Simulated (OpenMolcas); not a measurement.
# CN− (SMILES [C-]#N): levels of theory compared

Wanted: a comparison of 6 runs (HF/STO-3G, UHF/STO-3G, PBE/STO-3G, PBE0/STO-3G, SVWN5/STO-3G, UB3LYP/STO-3G) of CN−. 

Program for the calculation: OpenMolcas 26.06.

2 further runs of the same task are left out: 1 for a known fault of the program, 1 that didn't finish.

## (1) Starting point

CN− has 2 atoms, charge -1, and is taken as a singlet. As SMILES, `[C-]#N`. The C1–N2 distance was set to 2.047 Å, away from the relaxed value.

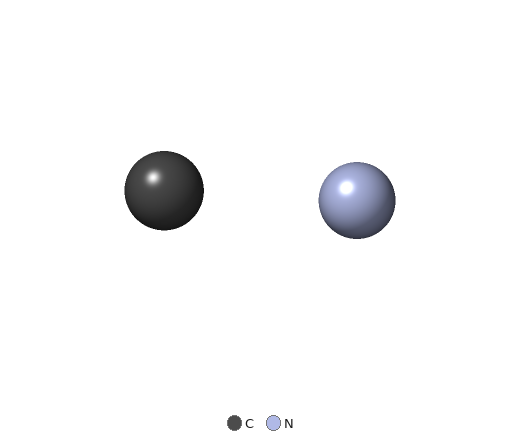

The structure, seen from a chosen angle (carbon dark grey, nitrogen light blue).

## (2) The energy at HF/STO-3G (run 1)

The input, run.inp:

```
* CN Hartree-Fock

&GATEWAY
 BasLib=$CurrDir
 BasisSet
 C.STO-3G....
 C1 1.249269 -0.404256 0.643260 angstrom
 End of Basis
 BasisSet
 N.STO-3G....
 N2 -0.499700 0.161700 -0.257300 angstrom
 End of Basis

&SEWARD

&SCF
 Charge=-1
 Thresholds=1e-10 1e-07 1e-07 1e-05
 PrOrbitals=1 1
```

The basis set STO-3G is read from a file made from the Basis Set Exchange's data (not shown).

Started as:

```sh
$ export MOLCAS_MEM=1860
$ pymolcas run.inp > run.log
```

Output:

```text
--- Start Module: gateway ---
[...]
--- Stop Module: gateway /rc=_RC_ALL_IS_WELL_ ---
--- Start Module: seward ---
[...]
      Basis functions           10
--- Stop Module: seward /rc=_RC_ALL_IS_WELL_ ---
--- Start Module: scf ---
[...]
       Convergence after  29 Iterations
[...]
::    Total SCF energy                                -90.3992909789
[...]
      Total spin, S                                     0.0000000000
[...]
      Total electronic charge=   14.000000
      Total            charge=   -1.000000
[...]
      Dipole Moment (debye):
      Origin of the operator (angstrom)=    0.3074   -0.0995    0.1583
                   X=  1.3871E+00               Y= -4.4885E-01               Z=  7.1421E-01           Total=  1.6234E+00
      Center of Charge (angstrom)
[...]
--- Stop Module: scf /rc=_RC_ALL_IS_WELL_ ---
[...]
```

It took 1.8 s on 1 thread of Arm Neoverse V1, shared host; peak memory 0.37 GiB.

## (3) The energy at UHF/STO-3G (run 2)

The input, run.inp:

```
&GATEWAY
BASLIB
$CurrDir
BASISSET
C.STO-3G....
C1 1.249269 -0.404256 0.643260 angstrom
End of Basis
BASISSET
N.STO-3G....
N2 -0.499700 0.161700 -0.257300 angstrom
End of Basis
&SEWARD
&SCF
UHF
CHARGE
-1
THRESHOLDS
1e-10 1e-07 1e-07 1e-05
SCRAMBLE
0.25
PRORBITALS
1 1
```

The basis set STO-3G is read from a file made from the Basis Set Exchange's data (not shown).

Started as:

```sh
$ export MOLCAS_MEM=1860
$ pymolcas run.inp > run.log
```

Output:

```text
--- Start Module: gateway ---
[...]
--- Stop Module: gateway /rc=_RC_ALL_IS_WELL_ ---
--- Start Module: seward ---
[...]
      Basis functions           10
--- Stop Module: seward /rc=_RC_ALL_IS_WELL_ ---
--- Start Module: scf ---
[...]
       Convergence after  66 Iterations
[...]
::    Total SCF energy                                -90.7414230803
[...]
      Total spin, S                                     1.1151789077
[...]
      Total electronic charge=   14.000000
      Total            charge=   -1.000000
[...]
      Dipole Moment (debye):
      Origin of the operator (angstrom)=    0.3074   -0.0995    0.1583
                   X= -1.7806E+00               Y=  5.7619E-01               Z= -9.1685E-01           Total=  2.0840E+00
      Center of Charge (angstrom)
[...]
--- Stop Module: scf /rc=_RC_ALL_IS_WELL_ ---
[...]
```

Wall time 2.7 s (1 thread of Arm Neoverse V1, shared host); peak memory 0.37 GiB.

Run 3 isn't shown in full; the table further down has it.

## (4) The energy at PBE0/STO-3G (run 4)

The input, run.inp:

```
&GATEWAY
BasLib=$CurrDir
BasisSet
C.STO-3G....
C1 1.249269 -0.404256 0.643260 angstrom
End of Basis
BasisSet
N.STO-3G....
N2 -0.499700 0.161700 -0.257300 angstrom
End of Basis
&SEWARD
GridInput
Grid=UltraFine
End of Grid
&SCF
Charge=-1
KSDFT=PBE0
Thresholds=1e-10 1e-07 1e-07 1e-05
PrOrbitals=1 1
```

The basis set STO-3G is read from a file made from the Basis Set Exchange's data (not shown).

Started as:

```sh
$ export MOLCAS_MEM=1860
$ pymolcas run.inp > run.log
```

Output:

```text
--- Start Module: gateway ---
[...]
--- Stop Module: gateway /rc=_RC_ALL_IS_WELL_ ---
--- Start Module: seward ---
[...]
      Basis functions           10
--- Stop Module: seward /rc=_RC_ALL_IS_WELL_ ---
--- Start Module: scf ---
[...]
       Convergence after  17 Iterations
[...]
::    Total KS-DFT energy                             -90.9669847970
[...]
      Total spin, S                                     0.0000000000
[...]
      Total electronic charge=   14.000000
      Total            charge=   -1.000000
[...]
      Dipole Moment (debye):
      Origin of the operator (angstrom)=    0.3074   -0.0995    0.1583
                   X= -6.2382E-02               Y=  2.0187E-02               Z= -3.2121E-02           Total=  7.3012E-02
      Center of Charge (angstrom)
[...]
--- Stop Module: scf /rc=_RC_ALL_IS_WELL_ ---
[...]
```

Wall time 3.3 s (1 thread of Arm Neoverse V1, shared host); peak memory 0.37 GiB.

Run 5 isn't shown in full; the table further down has it.

## (5) The energy at UB3LYP/STO-3G (run 6)

The input, run.input:

```
* CN Kohn-Sham DFT
>>> EXPORT MOLCAS_PRINT=2

&GATEWAY
 BasLib=$CurrDir
 BasisSet
 C.STO-3G....
 C1 1.249269 -0.404256 0.643260 angstrom
 End of Basis
 BasisSet
 N.STO-3G....
 N2 -0.499700 0.161700 -0.257300 angstrom
 End of Basis

&SEWARD
 GridInput
 Grid=UltraFine
 End of Grid

&SCF
 UHF
 Charge=-1
 KSDFT=B3LYP
 Thresholds=1e-10 1e-07 1e-07 1e-05
 Scramble=0.25
 PrOrbitals=1 1
```

The basis set STO-3G is read from a file made from the Basis Set Exchange's data (not shown).

Started as:

```sh
$ export MOLCAS_MEM=1860
$ pymolcas run.input > run.log
```

Output:

```text
--- Start Module: gateway ---
[...]
--- Stop Module: gateway /rc=_RC_ALL_IS_WELL_ ---
--- Start Module: seward ---
[...]
      Basis functions           10
--- Stop Module: seward /rc=_RC_ALL_IS_WELL_ ---
--- Start Module: scf ---
[...]
       Convergence after  30 Iterations
[...]
::    Total KS-DFT energy                             -91.1776634898
[...]
      Total spin, S                                     0.9385261369
[...]
      Total electronic charge=   14.000000
      Total            charge=   -1.000000
[...]
      Dipole Moment (debye):
      Origin of the operator (angstrom)=    0.3074   -0.0995    0.1583
                   X= -9.7484E-01               Y=  3.1545E-01               Z= -5.0195E-01           Total=  1.1410E+00
      Center of Charge (angstrom)
[...]
--- Stop Module: scf /rc=_RC_ALL_IS_WELL_ ---
[...]
```

It took 6.3 s on 1 thread of Arm Neoverse V1, shared host; peak memory 0.37 GiB.

## (6) All runs side by side

```
run          level  scramble  integration grid  energy (Eh)  HOMO energy (eV)  LUMO energy (eV)  HOMO–LUMO gap (eV)  wall time
  1      HF/STO-3G         –                 –   -90.399291              6.18             15.58                9.40      1.8 s
  2     UHF/STO-3G      0.25                 –   -90.741423              4.36             19.78               15.42      2.7 s
  3     PBE/STO-3G         –         UltraFine   -91.026577              8.78             10.45                1.68      3.6 s
  4    PBE0/STO-3G         –         UltraFine   -90.966985              7.85             11.30                3.45      3.3 s
  5   SVWN5/STO-3G         –         UltraFine   -90.306650              8.75             10.45                1.69      3.3 s
  6  UB3LYP/STO-3G      0.25         UltraFine   -91.177663              7.70             12.27                4.58      6.3 s
```

## (7) Summary of results

| quantity | value |
| --- | --- |
| run 6: total energy | -91.17766 Eh |
| run 6: HOMO energy | 7.70 eV |
| run 6: LUMO energy | 12.27 eV |
| run 6: HOMO–LUMO gap (to an unbound level, set by the basis) | 4.58 eV |
| run 6: ⟨S²⟩ | 1.819 |

What this shows: The HOMO–LUMO gap runs from 1.68 eV (PBE/STO-3G) to 15.42 eV (UHF/STO-3G). The empty levels of an anion lie above zero and hang on the basis. Totals of different functionals can't be ranked against each other. In runs 1, 2, 3, 4, 5, 6 the HOMO lies above zero, so the outermost electron may be held by the basis alone. In runs 1, 2, 3, 4, 5, 6 the basis is minimal, so the values are rough. Spin contamination of the reference: run 2 ⟨S²⟩ = 2.36, run 6 ⟨S²⟩ = 1.82. Where it is this large, the reference is a mixture of spin states, and values that rest on it are in doubt. All runs together took 21 s, the longest 6.3 s.
